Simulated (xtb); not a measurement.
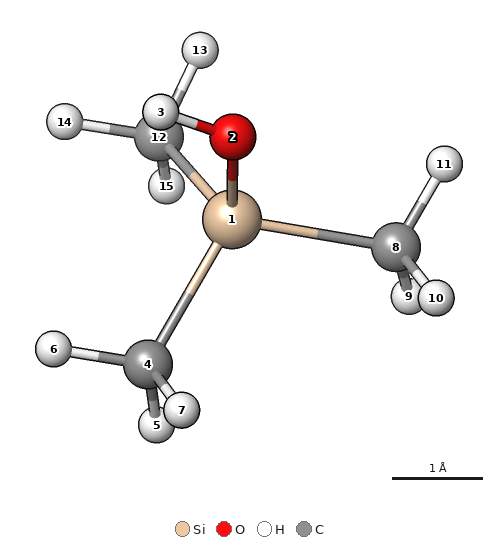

The input geometry (ball-and-stick view, seen at a tilt; atoms are numbered from 1 in the order of the input).

**C3H10OSi (charge +1): energy and gradient calculation**

C3H10OSi (Si(OH)Me3), charge +1, multiplicity 2, computed with GFN0-xTB (xtb 6.7.1).

The geometry is that of the parent species in another charge or spin state. The geometry comes from this level: GFN2-xTB.

**Input (struc.xyz)**
```
15
Si(OH)Me3
Si    -0.021090     0.037710     0.298090
O     -0.053350     0.120510     1.934640
H      0.372930    -0.538690     2.475640
C      1.775460     0.014290    -0.342690
H      1.815570     0.091860    -1.424150
H      2.288700    -0.902850    -0.065830
H      2.346560     0.843470     0.064770
C     -0.932100     1.613780    -0.239990
H     -1.047270     1.655750    -1.318250
H     -0.393200     2.502760     0.070960
H     -1.921930     1.660170     0.202060
C     -0.916550    -1.529940    -0.318590
H     -1.921790    -1.590850     0.088080
H     -0.390670    -2.434630    -0.024680
H     -1.001280    -1.543330    -1.400060
```

Run on 1 thread of Intel Xeon @ 2.50GHz (Skylake/Cascade Lake), 176 GiB of memory available, shared host.

Launched with:
```bash
xtb struc.xyz --grad --json --gfn 0 --chrg 1 --uhf 1 > out.txt 2> xtb.err
```

**What the program printed**
```
* xtb version 6.7.1
   ID    Z sym.   atoms
    1   14 Si     1
    2    8 O      2
    3    1 H      3, 5-7, 9-11, 13-15
    4    6 C      4, 8, 12

           -------------------------------------------------
          |                Calculation Setup                |
           -------------------------------------------------

          program call               : xtb struc.xyz --grad --json --gfn 0 --chrg 1 --uhf 1
          coordinate file            : struc.xyz
          omp threads                :                     1

           -------------------------------------------------
          |                 G F N 0 - x T B                 |
           -------------------------------------------------

      * Hamiltonian:
        H0-scaling (s, p, d)           2.000000    2.486800    2.270000
        zeta-weighting                 1.000000
      * Dispersion:
        s8                             2.850000
        a1                             0.800000
        a2                             4.600000
        s9                             0.000000
      * Repulsion:
        kExp                           1.500000
        rExp                           1.000000
      * Coulomb:
        alpha                          0.000000
        third order                    atomic
        anisotropic                    false
      * Polar bond correction:
        rad-shift                      0.053700
        strength                      -0.012900
        en-exp                         3.484700
        en-scale                       0.509700

          ...................................................
          :                      SETUP                      :
          :.................................................:
          :  # basis functions                  46          :
          :  # atomic orbitals                  45          :
          :  # shells                           31          :
          :  # electrons                        31          :
          :  electronic temp.          300.0000000     K    :
          :  accuracy                    1.0000000          :
          :  -> integral cutoff          0.2500000E+02      :
          :  -> integral neglect         0.1000000E-07      :
          ...................................................
  Checking positiv definite overlap ...  done.

         #    Occupation            Energy/Eh            Energy/eV
      -------------------------------------------------------------
         1        2.0000           -0.6936300             -18.8746
       ...           ...                  ...                  ...
        10        2.0000           -0.5255130             -14.2999
        11        2.0000           -0.5223184             -14.2130
        12        2.0000           -0.5009709             -13.6321
        13        2.0000           -0.4505264             -12.2594
        14        2.0000           -0.4489984             -12.2179
        15        1.9914           -0.4359950             -11.8640
        16        1.0086           -0.4269764             -11.6186 (HOMO)
        17                         -0.1926101              -5.2412 (LUMO)
        18                         -0.1813041              -4.9335
        19                         -0.1796500              -4.8885
        20                         -0.1710625              -4.6548
        21                         -0.1512450              -4.1156
       ...                                ...                  ...
        45                          0.6280432              17.0899
      -------------------------------------------------------------
                  HL-Gap            0.2343663 Eh            6.3774 eV
             Fermi-level            0.0000000 Eh            0.0000 eV

 EHT (total)                   0 d,  0 h,  0 min,  0.009 sec
 EHT setup                      ...        0 min,  0.000 sec (  1.499%)
 Coordination number            ...        0 min,  0.000 sec (  0.849%)
 EEQ model density              ...        0 min,  0.000 sec (  1.311%)
 D4 Dispersion                  ...        0 min,  0.000 sec (  3.499%)
 Integral evaluation            ...        0 min,  0.003 sec ( 31.930%)
 Cholesky factorization         ...        0 min,  0.000 sec (  0.932%)
 Zeroth order Hamiltonian       ...        0 min,  0.001 sec (  8.772%)
 Gradient calculation           ...        0 min,  0.004 sec ( 48.039%)

         :::::::::::::::::::::::::::::::::::::::::::::::::::::
         ::                     SUMMARY                     ::
         :::::::::::::::::::::::::::::::::::::::::::::::::::::
         :: total energy             -15.208955657077 Eh    ::
         :: gradient norm              0.040068671505 Eh/a0 ::
         :: HOMO-LUMO gap              6.377430680391 eV    ::
         ::.................................................::
         :: H0 energy                -16.672663161386 Eh    ::
         :: repulsion energy           0.245139098222 Eh    ::
         :: electrostat energy         1.222013447046 Eh    ::
         :: -> Gsolv                   0.000000000000 Eh    ::
         ::    -> Gsasa                0.000000000000 Eh    ::
         ::    -> Gshift               0.000000000000 Eh    ::
         :: dispersion energy         -0.003445040959 Eh    ::
         :: short-range corr.         -0.000000000000 Eh    ::
         :: add. restraining           0.000000000000 Eh    ::
         :: total charge               1.000000000000 e     ::
         :::::::::::::::::::::::::::::::::::::::::::::::::::::

           -------------------------------------------------
          |                Property Printout                |
           -------------------------------------------------

    * Orbital Energies and Occupations

         #    Occupation            Energy/Eh            Energy/eV
      -------------------------------------------------------------
         1        2.0000           -0.6936300             -18.8746
       ...           ...                  ...                  ...
         4        2.0000           -0.6202929             -16.8790
         5        2.0000           -0.5563527             -15.1391
         6        2.0000           -0.5307412             -14.4422
         7        2.0000           -0.5300299             -14.4228
         8        2.0000           -0.5296261             -14.4119
         9        2.0000           -0.5260031             -14.3133
        10        2.0000           -0.5255130             -14.2999
        11        2.0000           -0.5223184             -14.2130
        12        2.0000           -0.5009709             -13.6321
        13        2.0000           -0.4505264             -12.2594
        14        2.0000           -0.4489984             -12.2179
        15        1.9914           -0.4359950             -11.8640
        16        1.0086           -0.4269764             -11.6186 (HOMO)
        17                         -0.1926101              -5.2412 (LUMO)
        18                         -0.1813041              -4.9335
        19                         -0.1796500              -4.8885
        20                         -0.1710625              -4.6548
        21                         -0.1512450              -4.1156
        22                         -0.1511534              -4.1131
        23                         -0.1469664              -3.9992
        24                         -0.1067455              -2.9047
        25                         -0.1054192              -2.8686
        26                         -0.0905134              -2.4630
        27                         -0.0895930              -2.4380
       ...                                ...                  ...
        45                          0.6280432              17.0899
      -------------------------------------------------------------
                  HL-Gap            0.2343663 Eh            6.3774 eV
             Fermi-level            0.0000000 Eh            0.0000 eV

     #   Z          covCN         q      C6AA      α(0)
     1  14 Si       3.394     0.779   136.109    22.200
     2   8 O        1.575    -0.621    25.535     6.832
     3   1 H        0.809     0.409     0.468     1.075
     4   6 C        3.648    -0.697    43.683     9.599
     5   1 H        0.925     0.268     0.813     1.410
     6   1 H        0.925     0.272     0.797     1.396
     7   1 H        0.925     0.286     0.750     1.355
     8   6 C        3.650    -0.657    41.996     9.410
     9   1 H        0.925     0.256     0.856     1.446
    10   1 H        0.925     0.285     0.754     1.358
    11   1 H        0.925     0.289     0.741     1.347
    12   6 C        3.648    -0.695    43.581     9.588
    13   1 H        0.925     0.287     0.749     1.353
    14   1 H        0.925     0.273     0.796     1.395
    15   1 H        0.925     0.267     0.816     1.413

 Mol. C6AA /au·bohr⁶  :       2001.464674
 Mol. C8AA /au·bohr⁸  :      65090.257822
 Mol. α(0) /au        :         71.176932

Wiberg/Mayer (AO) data.
largest (>0.10) Wiberg bond orders for each atom

 ---------------------------------------------------------------------------
     #   Z sym  total        # sym  WBO       # sym  WBO       # sym  WBO
 ---------------------------------------------------------------------------
     1  14 Si   4.041 --     2 O    1.230     8 C    0.959     4 C    0.822
                            12 C    0.807
     2   8 O    2.542 --     1 Si   1.230     3 H    0.970    12 C    0.160
                             4 C    0.146
     3   1 H    0.981 --     2 O    0.970
     4   6 C    3.924 --     7 H    0.959     6 H    0.959     5 H    0.959
                             1 Si   0.822     2 O    0.146
     5   1 H    0.985 --     4 C    0.959
     6   1 H    0.985 --     4 C    0.959
     7   1 H    0.986 --     4 C    0.959
     8   6 C    3.898 --     9 H    0.962    10 H    0.959    11 H    0.959
                             1 Si   0.959
     9   1 H    0.984 --     8 C    0.962
    10   1 H    0.984 --     8 C    0.959
    11   1 H    0.984 --     8 C    0.959
    12   6 C    3.919 --    13 H    0.959    14 H    0.959    15 H    0.959
                             1 Si   0.807     2 O    0.160
    13   1 H    0.986 --    12 C    0.959
    14   1 H    0.985 --    12 C    0.959
    15   1 H    0.985 --    12 C    0.959
 ---------------------------------------------------------------------------

Topologies differ in total number of bonds
Writing topology from bond orders to xtbtopo.mol

 dipole moment from electron density (au)
     X       Y       Z
   0.4797  -0.8883   1.4047  total (Debye):    4.397

           -------------------------------------------------
          | TOTAL ENERGY              -15.208955657077 Eh   |
          | GRADIENT NORM               0.040068671505 Eh/α |
          | HOMO-LUMO GAP               6.377430680391 eV   |
           -------------------------------------------------

------------------------------------------------------------------------
------------------------------------------------------------------------
 total:
 *  cpu-time:     0 d,  0 h,  0 min,  0.031 sec
 * ratio c/w:     1.000 speedup
 SCF:
 *  cpu-time:     0 d,  0 h,  0 min,  0.009 sec
 * ratio c/w:     0.999 speedup
```

**Key numbers**

```tsv
quantity	value
outcome	converged
electrons treated	31
total energy	−15.208956 hartree
dispersion energy	−0.003445 hartree
basis functions	46
largest force	1.265 eV/Å
peak memory	0.07 GiB
```
